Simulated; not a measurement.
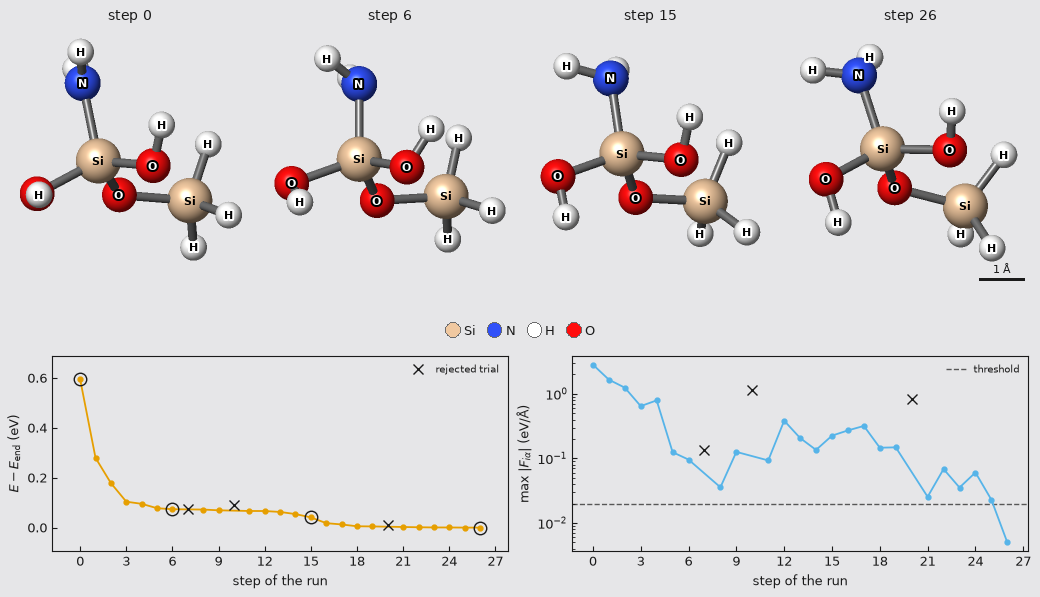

Frames of a relaxation of Si$_{2}$NH$_{7}$O$_{3}$, marked on the history of the run. A ball-and-stick model, seen from a free direction.

The run prepares the start of a later molecular dynamics calculation, from a guessed geometry.

All numbers below come from RKS B3LYP-D4/STO-3G.

Input
```yaml
crystal:
  periodic: [false, false, false]
  atoms:
    - { symbol: Si, position_ang: [0.0, 0.0, 0.0] }
    - { symbol: "N", position_ang: [0.0, 0.0, 1.82] }
    - { symbol: H, position_ang: [-0.877, -0.2713, 2.35] }
    - { symbol: H, position_ang: [0.877, 0.2713, 2.35] }
    - { symbol: O, position_ang: [1.5842, 0.0, -0.5594] }
    - { symbol: Si, position_ang: [2.4906, -1.3762, -0.8866] }
    - { symbol: H, position_ang: [1.6598, -2.3521, -1.5857] }
    - { symbol: H, position_ang: [3.6318, -1.0202, -1.7249] }
    - { symbol: H, position_ang: [2.9691, -1.9538, 0.366] }
    - { symbol: O, position_ang: [-0.7913, 1.3709, -0.5594] }
    - { symbol: H, position_ang: [-1.7491, 1.1401, -0.7818] }
    - { symbol: O, position_ang: [-0.7913, -1.3709, -0.5594] }
    - { symbol: H, position_ang: [-1.2459, -1.8365, 0.2129] }
basis:
  gaussian: { orbitals: STO-3G }
hamiltonian:
  xc: b3lyp
  dispersion: d4
relax:
  f_tol: 0.02
  max_steps: 40
```

Command:
```bash
dft run input.yaml --threads 1 --pin off --max-ram 2048MiB --backend cpu --events-out ev --progress --plain --runs-dir out
```

Question: What happens along the run?

Answer: H3 moves most after the best rigid fit: 1.26 Å. By element the largest moves are H 1.26 Å, O 0.60 Å, Si 0.29 Å, N 0.25 Å. Among the contacts that change: Si1–N2 1.820 → 1.749 Å, O5–Si6 1.680 → 1.698 Å, N2–H3 1.060 → 1.045 Å, O10–H11 1.010 → 1.021 Å. Among the angles between lasting bonds that change: H3–N2–H4 120.0° → 106.1°, Si1–N2–H3 120.0° → 113.0°, N2–Si1–O10 109.5° → 102.9°. Among other motions, groups turn about Si1–O10 by about 85°, O5–Si6 by about 25°. After 23 accepted moves (26 points after the start) the energy has fallen by 0.594 eV. The largest force component goes from 2.8 to 0.005 eV/Å. The line search rejected the trial steps at points 7, 10, 20 of the run, counted from 0. From step 0 to 6: H3 moves most (0.47 Å), energy −0.520 eV. From step 6 to 15: H3 moves most (0.53 Å), energy −0.033 eV. From step 15 to 26: H atoms move most (0.52 Å), energy −0.041 eV.

| step | E − E(0), eV | largest force component, eV/Å | note |
| --- | --- | --- | --- |
| 0 | 0.0000 | 2.8383 |  |
| 1 | -0.3145 | 1.6619 |  |
| 2 | -0.4156 | 1.2488 |  |
| 3 | -0.4901 | 0.6461 |  |
| 4 | -0.4986 | 0.7931 |  |
| 5 | -0.5162 | 0.1251 |  |
| 6 | -0.5203 | 0.0959 |  |
| 7 | -0.5203 | 0.1365 | rejected |
| 8 | -0.5216 | 0.0357 |  |
| 9 | -0.5246 | 0.1263 |  |
| 10 | -0.5034 | 1.1687 | rejected |
| 11 | -0.5273 | 0.0931 |  |
| 12 | -0.5275 | 0.3842 |  |
| 13 | -0.5312 | 0.2070 |  |
| 14 | -0.5398 | 0.1355 |  |
| 15 | -0.5530 | 0.2253 |  |
| 16 | -0.5761 | 0.2717 |  |
| 17 | -0.5813 | 0.3187 |  |
| 18 | -0.5886 | 0.1466 |  |
| 19 | -0.5892 | 0.1485 |  |
| 20 | -0.5835 | 0.8382 | rejected |
| 21 | -0.5915 | 0.0254 |  |
| 22 | -0.5926 | 0.0685 |  |
| 23 | -0.5933 | 0.0354 |  |
| 24 | -0.5934 | 0.0605 |  |
| 25 | -0.5939 | 0.0229 |  |
| 26 | -0.5940 | 0.0050 |  |

Limits of the set-up: STO-3G is a minimal basis, so the numbers are rough.

Timing: the B3LYP-D4/STO-3G relaxation behind this (13 atoms in its input) took 1.7 min on one thread of Arm Neoverse V2, with a peak memory of 0.13 GiB. The host was shared, and the program was a development build.
